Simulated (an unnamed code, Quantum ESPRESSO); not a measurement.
## Mode couplings of Ag (Fm-3m) in a second program

What λ does ph.x give for Ag (Fm-3m), and how does it hang on the broadening?

Main program and level: the unnamed code and Quantum ESPRESSO 7.5; DFT PBE, scalar-relativistic, plane waves, PAW; PAW set soft_1, in the first sound run; inputs show where later runs differ.

### Step 1. Starting point

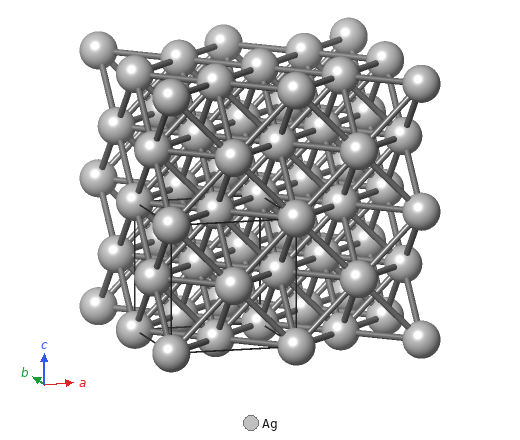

Start, viewed slightly off an axis; silver light grey. 2×2×2 cells are drawn. This picture shows the conventional cell, with its axes. Some periodic images of atoms are drawn too.

As a file:

```cif
data_structure
_symmetry_space_group_name_H-M 'Fm-3m'
_symmetry_Int_Tables_number 225
_cell_length_a 4.0855
_cell_length_b 4.0855
_cell_length_c 4.0855
_cell_angle_alpha 90.000
_cell_angle_beta 90.000
_cell_angle_gamma 90.000
_cell_volume 68.19
loop_
_atom_site_label
_atom_site_type_symbol
_atom_site_symmetry_multiplicity
_atom_site_Wyckoff_symbol
_atom_site_fract_x
_atom_site_fract_y
_atom_site_fract_z
_atom_site_occupancy
Ag1 Ag 4 a 0.00000 0.00000 0.00000 1
```

### Step 2. Relaxation

Lattice constant and positions set the bands and the force constants, so the cell is relaxed first.

The input, input.yaml:

```yaml
crystal:
  lattice:
    - [0.0, 2.04275, 2.04275]
    - [2.04275, 0.0, 2.04275]
    - [2.04275, 2.04275, 0.0]
  atoms:
    - { symbol: Ag, position: [0.0, 0.0, 0.0] }
kpoints:
  mp_grid: { grid: [12, 12, 12] }
hamiltonian:
  xc: pbe
  pseudopotentials: { kind: paw, paw: { folder: soft_1 } }
scf:
  occupations: { method: gaussian, width: 0.1 }
output:
  forces: true
  stress: true
  eigenvalues: true
relax:
  adjacent_minimum: "off"
  f_tol: 0.005
  max_steps: 80
  cell: { stress_tol: 0.05 }
```

On the command line:

```bash
$ dft run input.yaml --threads 4 --pin off --max-ram 12288MiB --backend cpu --events-out ev --progress --plain --runs-dir out
```

Numbers of over 12 decimals in the logs are rounded to 6 here.

The program printed:

```text
[the first part of the log is left out]
  E_local      = -2158.240354  (includes V_loc(G=0)·N_el)
  E_nonlocal   = 31.734454
  E_hartree    = 1053.346108
  E_xc         = -158.860960
  E_vxc        = -201.050733  (∫ρ·V_xc dr)
  E_paw        = -3955.423741  (= ΣΔE_a)
  E_vpaw       = -500.160987  (= ΣTr[D̂ρ^β])
  E_aug_tail   = 0.000407  (compensation charges beyond the density's cutoff)
  E_ewald      = -2870.534881
  E_smearing   = -0.001673  (= −TS)
  E_closure    = 0.000000  (closes the sum)
  Σ components = -7590.610667   (vs F -7590.610667, Δ=0.00e0)
--- Forces (eV/Å), atoms counted from 1 ---
  atom   1  Ag     0.00000000     0.00000000    -0.00000000
  max |Σ_I F_I| component: 2.88e-32 eV/Å
--- Stress (GPa, compression-positive) ---
       -0.000641       0.000000       0.000000
        0.000000      -0.000641      -0.000000
        0.000000       0.000000      -0.000641
  P = ⅓ Tr σ = -0.0006 GPa (-0.006 kbar)
--- Band table (eV; the first three rows and the last of 72) ---
  k-point 0: bands = ["-75.6489", "-39.0485", "-39.0485", "-39.0485", "8.7544", "11.5793", "11.5793", "11.5793", "12.5341", "12.5341", "31.9855", "35.2689", "35.2689", "35.2689"]
  k-point 1: bands = ["-75.6480", "-39.0576", "-39.0499", "-39.0499", "8.9621", "11.5365", "11.6336", "11.6336", "12.5151", "12.5151", "31.9340", "33.7403", "35.3257", "35.3257"]
  k-point 2: bands = ["-75.6455", "-39.0825", "-39.0537", "-39.0537", "9.5224", "11.4898", "11.7424", "11.7424", "12.5110", "12.5110", "30.0698", "32.8041", "35.3870", "35.3870"]
  k-point 71: bands = ["-75.6309", "-39.1392", "-39.1392", "-39.1015", "10.7712", "11.3350", "11.3350", "12.5472", "13.4622", "21.9671", "21.9671", "22.8506", "24.1175", "38.2389"]
--- Relaxed structure (4 steps of the walk, 4 accepted, 1 SCFs on fresh bases) ---
  F+E_penalty+E_count = -7590.61066651 eV   max|allowed force component| = 0.000e0 eV/Å   (the final SCF, on the basis selected at the relaxed cell)
  cell:  # Å, volume = 17.8862 Å³
    - [0, 2.075690, 2.075690]
    - [2.075690, 0, 2.075690]
    - [2.075690, 2.075690, 0]
  atoms:
    - { symbol: Ag, position: [0.0, 0.0, 0.0] }
```

Wall time 1.5 s (4 threads of Intel Xeon Platinum 8375C at 2.90GHz (Ice Lake), shared host); peak memory 0.35 GiB; 4.8 s of CPU time.

Relaxation path:

| step | energy less that of the first step (eV) | largest force component (eV/Å) | pressure (GPa) | volume (Å³) |
| --- | --- | --- | --- | --- |
| 1 | 0.0000 | 0.0000 | 4.93 | 17.05 |
| 2 | -0.0066 | 0.0000 | -2.65 | 18.48 |
| 3 | -0.0118 | 0.0000 | -0.30 | 17.95 |
| 4 | -0.0119 | 0.0000 | 0.02 | 17.89 |
| 5 | -0.0122 | 0.0000 | 0.00 | 17.89 |

The log counts 1 steps on a newly chosen plane-wave basis, not all of them marked here; energy and pressure can jump at such steps.

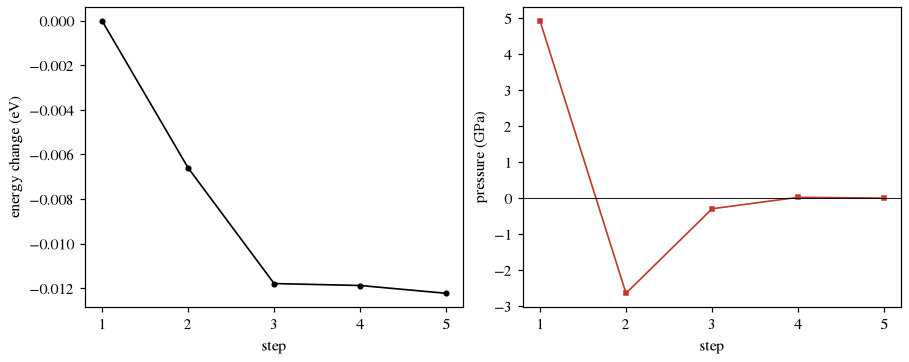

Energy and pressure along the relaxation.

| conventional cell, symmetrised | before | after | change |
| --- | --- | --- | --- |
| a (Å) | 4.085 | 4.151 | +1.6 % |
| b (Å) | 4.085 | 4.151 | +1.6 % |
| c (Å) | 4.085 | 4.151 | +1.6 % |
| volume (Å³/atom) | 17.05 | 17.89 | +4.9 % |

Final coordinates:

```cif
data_structure
_symmetry_space_group_name_H-M 'P 1'
_symmetry_Int_Tables_number 1
_cell_length_a 2.9355
_cell_length_b 2.9355
_cell_length_c 2.9355
_cell_angle_alpha 60.000
_cell_angle_beta 60.000
_cell_angle_gamma 60.000
_cell_volume 17.89
loop_
_atom_site_label
_atom_site_type_symbol
_atom_site_fract_x
_atom_site_fract_y
_atom_site_fract_z
_atom_site_occupancy
Ag1 Ag 0.00000 0.00000 0.00000 1
```

This step gave:

```
pressure          : -6.41e-4 GPa
volume per atom   : 17.89 Å³/atom
metallic on mesh  : yes
gap on the k-mesh : 0 eV
```

The largest force is now zero by symmetry and the largest stress component 6.4e-4 GPa.

### Step 3. Second program, ground state

ph.x needs a tightly converged ground state on the same k mesh; the cell is that of the step before.

This step: DFT PBE, scalar-relativistic, plane waves, GBRV ultrasoft pseudopotentials (Quantum ESPRESSO 7.5).

The input, pw.in:

```
&control
   calculation = 'scf'
   prefix = 'x'
   outdir = './tmp'
   pseudo_dir = './pseudo'
   tprnfor = .true.
   tstress = .true.
/
&system
   ibrav = 0
   nat = 1
   ntyp = 1
   ecutwfc = 45.0
   ecutrho = 360.0
   occupations = 'smearing'
   smearing = 'fd'
   degauss = 0.00734986
   nbnd = 17
/
&electrons
   conv_thr = 1.0d-11
   mixing_beta = 0.5
/
ATOMIC_SPECIES
 Ag    107.8682  Ag.upf
CELL_PARAMETERS angstrom
     0.000000000    2.075689829    2.075689829
     2.075689829    0.000000000    2.075689829
     2.075689829    2.075689829    0.000000000
ATOMIC_POSITIONS crystal
 Ag     0.000000000   0.000000000   0.000000000
K_POINTS automatic
 12 12 12 0 0 0
```

On the command line:

```bash
$ OMP_NUM_THREADS=1 mpirun -n 4 pw.x -nk 4 -in pw.in > pw.x.log
```

The program printed:

```text
Program PWSCF v.7.5

     This program is part of the open-source Quantum ESPRESSO suite
     for quantum simulation of materials; please cite
         "P. Giannozzi et al., J. Phys.:Condens. Matter 21 395502 (2009);
         "P. Giannozzi et al., J. Phys.:Condens. Matter 29 465901 (2017);
         "P. Giannozzi et al., J. Chem. Phys. 152 154105 (2020);
     in publications or presentations arising from this work. More details at

     Message from routine setup:
     using ibrav=0 with symmetry is DISCOURAGED, use correct ibrav instead

     G-vector sticks info
     --------------------
     sticks:   dense  smooth     PW     G-vecs:    dense   smooth      PW
     Sum         757     379    121                13851     4957     941

     Using Slab Decomposition

     bravais-lattice index     =            0
     lattice parameter (alat)  =       5.5472  a.u.
     unit-cell volume          =     120.7019 (a.u.)^3
     number of atoms/cell      =            1
     number of atomic types    =            1
     number of electrons       =        19.00
     number of Kohn-Sham states=           17
     kinetic-energy cutoff     =      45.0000  Ry
     charge density cutoff     =     360.0000  Ry
     scf convergence threshold =      1.0E-11
     mixing beta               =       0.5000
     number of iterations used =            8  plain     mixing
     Exchange-correlation=  SLA  PW   PBX  PBC
                           (   1   4   3   4   0   0   0)

     celldm(1)=   5.547232  celldm(2)=   0.000000  celldm(3)=   0.000000
     celldm(4)=   0.000000  celldm(5)=   0.000000  celldm(6)=   0.000000

     crystal axes: (cart. coord. in units of alat)
               a(1) = (   0.000000   0.707107   0.707107 )
               a(2) = (   0.707107   0.000000   0.707107 )
               a(3) = (   0.707107   0.707107   0.000000 )

     reciprocal axes: (cart. coord. in units 2 pi/alat)
               b(1) = ( -0.707107  0.707107  0.707107 )
               b(2) = (  0.707107 -0.707107  0.707107 )
               b(3) = (  0.707107  0.707107 -0.707107 )

     PseudoPot. # 1 for Ag read from file:
     ./pseudo/Ag.upf
     Pseudo is Ultrasoft + core correction, Zval = 19.0
     Using radial grid of  887 points,  6 beta functions with:
                l(1) =   0
                l(2) =   0
                l(3) =   1
                l(4) =   1
                l(5) =   2
                l(6) =   2
     Q(r) pseudized with  6 coefficients,  rinner =    1.300   1.300   1.300
                                                       1.300   1.300

     atomic species   valence    mass     pseudopotential
     Ag               19.00   107.86820     Ag( 1.00)

     48 Sym. Ops., with inversion, found

   Cartesian axes

     site n.     atom                  positions (alat units)
         1        Ag     tau(   1) = (   0.0000000   0.0000000   0.0000000  )

     number of k points=    72  Fermi-Dirac smearing, width (Ry)=  0.0073
                       cart. coord. in units 2pi/alat
        k(    1) = (   0.0000000   0.0000000   0.0000000), wk =   0.0011574
        k(    2) = (   0.0589256   0.0589256  -0.0589256), wk =   0.0092593
        k(    3) = (   0.1178511   0.1178511  -0.1178511), wk =   0.0092593
        k(    4) = (   0.1767767   0.1767767  -0.1767767), wk =   0.0092593
        k(    5) = (   0.2357023   0.2357023  -0.2357023), wk =   0.0092593
        k(    6) = (   0.2946278   0.2946278  -0.2946278), wk =   0.0092593
        k(    7) = (  -0.3535534  -0.3535534   0.3535534), wk =   0.0046296
        k(    8) = (   0.1178511   0.0000000  -0.0000000), wk =   0.0069444
        k(    9) = (   0.1767767   0.0589256  -0.0589256), wk =   0.0277778
        k(   10) = (   0.2357023   0.1178511  -0.1178511), wk =   0.0277778
        k(   11) = (   0.2946278   0.1767767  -0.1767767), wk =   0.0277778
        k(   12) = (   0.3535534   0.2357023  -0.2357023), wk =   0.0277778
        k(   13) = (  -0.2946278  -0.4124790   0.4124790), wk =   0.0277778
        k(   14) = (  -0.2357023  -0.3535534   0.3535534), wk =   0.0277778
        k(   15) = (  -0.1767767  -0.2946278   0.2946278), wk =   0.0277778
        k(   16) = (  -0.1178511  -0.2357023   0.2357023), wk =   0.0277778
[...]
k(   65) = (  -0.2357023  -0.4714045   0.7071068), wk =   0.0277778
        k(   66) = (  -0.1767767  -0.4124790   0.6481812), wk =   0.0555556
        k(   67) = (  -0.1178511  -0.3535534   0.5892557), wk =   0.0277778
        k(   68) = (  -0.1178511  -0.4714045   0.7071068), wk =   0.0277778
        k(   69) = (  -0.0589256  -0.4124790   0.6481812), wk =   0.0555556
        k(   70) = (   0.0000000  -0.3535534   0.5892557), wk =   0.0277778
        k(   71) = (  -0.7071068   0.2357023   0.0000000), wk =   0.0138889
        k(   72) = (  -0.7071068   0.3535534   0.0000000), wk =   0.0069444

     Dense  grid:    13851 G-vectors     FFT dimensions: (  36,  36,  36)

     Smooth grid:     4957 G-vectors     FFT dimensions: (  24,  24,  24)

     Initial potential from superposition of free atoms

     starting charge      18.5000, renormalised to      19.0000
     Starting wfcs are   13 randomized atomic wfcs +    4 random wfcs

     Self-consistent Calculation

     iteration #  1     ecut=    45.00 Ry     beta= 0.50
     Davidson diagonalization with overlap
     ethr =  1.00E-02,  avg # of iterations =  5.2

     total energy              =    -295.19860755 Ry
     estimated scf accuracy    <       1.19248198 Ry

     iteration #  2     ecut=    45.00 Ry     beta= 0.50
     Davidson diagonalization with overlap
     ethr =  6.28E-03,  avg # of iterations =  2.0

     total energy              =    -295.57877600 Ry
     estimated scf accuracy    <       0.25562513 Ry

     iteration #  3     ecut=    45.00 Ry     beta= 0.50
     Davidson diagonalization with overlap
     ethr =  1.35E-03,  avg # of iterations =  2.0

     total energy              =    -295.62323312 Ry
     estimated scf accuracy    <       0.00132295 Ry

     iteration #  4     ecut=    45.00 Ry     beta= 0.50
     Davidson diagonalization with overlap
     ethr =  6.96E-06,  avg # of iterations =  3.4

     total energy              =    -295.62365318 Ry
     estimated scf accuracy    <       0.00023973 Ry

     iteration #  5     ecut=    45.00 Ry     beta= 0.50
     Davidson diagonalization with overlap
     ethr =  1.26E-06,  avg # of iterations =  2.0

     total energy              =    -295.62369938 Ry
     estimated scf accuracy    <       0.00000191 Ry

[...]
-75.5556 -38.9922 -38.9637 -38.9637   9.6439  11.6109  11.8633  11.8633
    12.6317  12.6317  30.3036  33.3004  35.7176  35.7176  38.8920  40.2345
    40.2345

          k = 0.1768 0.1768-0.1768 (   607 PWs)   bands (ev):

   -75.5522 -39.0264 -38.9686 -38.9686  10.2124  11.8867  11.8867  11.9460
    12.7728  12.7728  27.1237  32.9864  35.4047  35.4047  38.9199  39.2903
    39.2903

          k = 0.2357 0.2357-0.2357 (   613 PWs)   bands (ev):

   -75.5488 -39.0601 -38.9740 -38.9740  10.3285  11.8045  11.8045  13.0457
    13.0457  13.1466  23.9909  32.3855  34.7544  34.7544  38.6816  38.6816
    39.8879

          k = 0.2946 0.2946-0.2946 (   604 PWs)   bands (ev):

   -75.5463 -39.0844 -38.9777 -38.9777  10.2585  11.7162  11.7162  13.2926
    13.2926  14.8585  21.1991  31.8818  34.1072  34.1072  38.4482  38.4482
    40.9673

          k =-0.3536-0.3536 0.3536 (   610 PWs)   bands (ev):

   -75.5454 -39.0935 -38.9791 -38.9791  10.2200  11.6811  11.6811  13.3899
    13.3899  16.0356  19.6676  31.6958  33.8466  33.8466  38.3941  38.3941
    41.4247

          k = 0.1179 0.0000-0.0000 (   613 PWs)   bands (ev):

   -75.5577 -38.9673 -38.9620 -38.9620   9.1533  11.5969  11.7979  11.7979
    12.5542  12.6996  32.5558  34.7538  34.8797  34.8797  40.9360  40.9360
    41.2459

          k = 0.1768 0.0589-0.0589 (   604 PWs)   bands (ev):

[...]
41.2541

          k = 0.2357 0.1179-0.1179 (   605 PWs)   bands (ev):

[...]
40.7191

          k = 0.2946 0.1768-0.1768 (   611 PWs)   bands (ev):

[...]
40.5566

          k = 0.3536 0.2357-0.2357 (   608 PWs)   bands (ev):

[...]
41.5341

          k =-0.2946-0.4125 0.4125 (   612 PWs)   bands (ev):

[...]
42.3813

          k =-0.2357-0.3536 0.3536 (   611 PWs)   bands (ev):

[...]
42.4523

          k =-0.1768-0.2946 0.2946 (   610 PWs)   bands (ev):

[...]
42.1738

          k =-0.1179-0.2357 0.2357 (   611 PWs)   bands (ev):

[...]
42.1596

          k =-0.0589-0.1768 0.1768 (   608 PWs)   bands (ev):

[...]
k =-0.0000-0.1179 0.1179 (   606 PWs)   bands (ev):

[...]
k = 0.2357 0.0000-0.0000 (   597 PWs)   bands (ev):

[...]
k = 0.2946 0.0589-0.0589 (   609 PWs)   bands (ev):

[...]
k = 0.3536 0.1179-0.1179 (   608 PWs)   bands (ev):

[...]
k = 0.4125 0.1768-0.1768 (   617 PWs)   bands (ev):

[...]
k =-0.2357-0.4714 0.4714 (   614 PWs)   bands (ev):

[...]
k =-0.1768-0.4125 0.4125 (   612 PWs)   bands (ev):

[...]
k =-0.1179-0.3536 0.3536 (   614 PWs)   bands (ev):

[...]
k =-0.0589-0.2946 0.2946 (   611 PWs)   bands (ev):

[...]
k = 0.0000-0.2357 0.2357 (   616 PWs)   bands (ev):

[...]
k = 0.3536 0.0000 0.0000 (   592 PWs)   bands (ev):

[...]
k = 0.4125 0.0589-0.0589 (   613 PWs)   bands (ev):

[...]
k = 0.4714 0.1179-0.1179 (   611 PWs)   bands (ev):

[...]
k =-0.1768-0.5303 0.5303 (   616 PWs)   bands (ev):

[...]
k =-0.1179-0.4714 0.4714 (   615 PWs)   bands (ev):

[...]
k =-0.0589-0.4125 0.4125 (   616 PWs)   bands (ev):

[...]
k = 0.0000-0.3536 0.3536 (   616 PWs)   bands (ev):

[...]
k = 0.4714 0.0000-0.0000 (   624 PWs)   bands (ev):

[...]
k = 0.5303 0.0589-0.0589 (   617 PWs)   bands (ev):

[...]
k =-0.1179-0.5893 0.5893 (   623 PWs)   bands (ev):

[...]
k =-0.0589-0.5303 0.5303 (   624 PWs)   bands (ev):

[...]
k = 0.5893 0.0000-0.0000 (   620 PWs)   bands (ev):

[...]
k = 0.0000-0.5893 0.5893 (   620 PWs)   bands (ev):

[...]
k =-0.7071 0.0000 0.0000 (   636 PWs)   bands (ev):

[...]
k = 0.2357 0.1179 0.0000 (   612 PWs)   bands (ev):

[...]
k = 0.2946 0.1768-0.0589 (   608 PWs)   bands (ev):

[...]
k = 0.3536 0.2357-0.1179 (   615 PWs)   bands (ev):

[...]
k = 0.3536 0.1179 0.0000 (   609 PWs)   bands (ev):

[...]
k = 0.4125 0.1768-0.0589 (   615 PWs)   bands (ev):

[...]
k = 0.0000-0.2357 0.3536 (   616 PWs)   bands (ev):

[...]
k = 0.4714 0.1179-0.0000 (   614 PWs)   bands (ev):

[...]
k = 0.0000-0.3536 0.4714 (   622 PWs)   bands (ev):

[...]
k =-0.1179-0.5893 0.7071 (   619 PWs)   bands (ev):

[...]
k =-0.0589-0.5303 0.6482 (   622 PWs)   bands (ev):

[...]
k =-0.0000-0.4714 0.5893 (   616 PWs)   bands (ev):

[...]
k =-0.7071 0.1179-0.0000 (   620 PWs)   bands (ev):

[...]
k =-0.2357-0.4714 0.7071 (   624 PWs)   bands (ev):

[...]
44.6844

          k =-0.1768-0.4125 0.6482 (   622 PWs)   bands (ev):

[...]
45.3863

          k =-0.1179-0.3536 0.5893 (   620 PWs)   bands (ev):

[...]
44.5998

          k =-0.1179-0.4714 0.7071 (   625 PWs)   bands (ev):

[...]
47.4284

          k =-0.0589-0.4125 0.6482 (   619 PWs)   bands (ev):

   -75.5412 -39.0594 -39.0391 -39.0071  10.8666  11.1436  11.8126  12.7247
    13.4978  20.4358  22.0764  24.1012  25.4819  36.5769  39.4115  40.9256
    45.1468

          k = 0.0000-0.3536 0.5893 (   625 PWs)   bands (ev):

   -75.5415 -39.0538 -39.0449 -39.0035  10.9936  11.4210  11.4664  12.6589
    13.4046  19.8708  22.5295  23.6889  26.3768  36.8462  38.9282  42.1794
    44.2937

          k =-0.7071 0.2357 0.0000 (   618 PWs)   bands (ev):

   -75.5409 -39.0681 -39.0299 -39.0112  10.6708  10.8299  12.2754  12.8883
    13.5823  20.1899  22.8687  24.1140  24.8005  36.0301  37.5456  41.9260
    46.7090

          k =-0.7071 0.3536 0.0000 (   616 PWs)   bands (ev):

   -75.5409 -39.0490 -39.0490 -39.0113  10.8920  11.4558  11.4558  12.6684
    13.5826  22.1004  22.1004  23.0000  24.2521  38.7843  38.7843  40.1182
    43.8490

     the Fermi energy is    16.2591 ev

!    total energy              =    -295.62369932 Ry
     estimated scf accuracy    <          4.0E-13 Ry
     smearing contrib. (-TS)   =      -0.00078410 Ry
     internal energy E=F+TS    =    -295.62291521 Ry

     The total energy is F=E-TS. E is the sum of the following terms:
     one-electron contribution =    -129.55433691 Ry
     hartree contribution      =      73.88686477 Ry
     xc contribution           =     -28.97502076 Ry
     ewald contribution        =    -210.98042232 Ry

     convergence has been achieved in   9 iterations

     Forces acting on atoms (cartesian axes, Ry/au):

     atom    1 type  1   force =     0.00000000    0.00000000    0.00000000

     Total force =     0.000000     Total SCF correction =     0.000000

     Computing stress (Cartesian axis) and pressure

          total   stress  (Ry/bohr**3)                   (kbar)     P=      -10.75
  -0.00007309   0.00000000   0.00000000          -10.75        0.00        0.00
  -0.00000000  -0.00007309   0.00000000           -0.00      -10.75        0.00
  -0.00000000   0.00000000  -0.00007309           -0.00        0.00      -10.75

     Writing all to output data dir ./tmp/x.save/ :
     XML data file, charge density, pseudopotentials, collected wavefunctions

   JOB DONE.
```

Numbers from this step:

```yaml
pressure: -1.075 GPa
```

With these potentials, mesh and smearing the cell is at -1.1 GPa.

(Continued in part 2 of 5.)

[Logs are printed without paths, hosts, clocks, repeated set-up lines and the standing remarks that a program may print on its own settings, such as how far it seeks lower states.]

[Hosts, paths, dates, database ids (printed as entryN), source tags and the programs' standing remarks are cut or masked in the printed files.]
